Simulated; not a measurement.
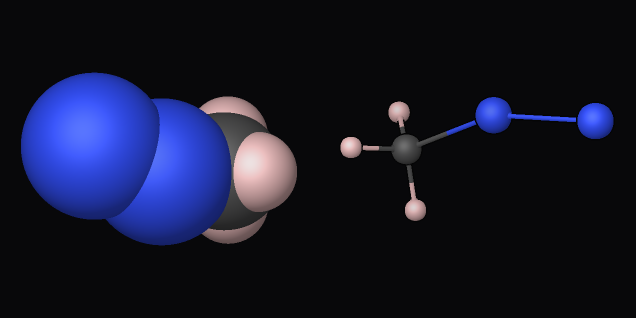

Simulated data, not a measurement (program: the program).

The same structure drawn twice, from different directions. Colours: carbon dark grey, silicon blue, hydrogen pink.

Charge −1, singlet.

Question: What is the molecular formula?

Answer: CH₃Si₂⁻, 6 atoms: 1 carbon, 3 hydrogen and 2 silicon.

Question: Count the bonded pairs by element.

Answer: 3 C–H, 1 Si–Si, 1 C–Si. Sticks follow a distance rule.

The run behind this (6 atoms in its input) took 17 s of wall time on 2 threads of Arm Neoverse V2. The host was shared, and the program was a development build.
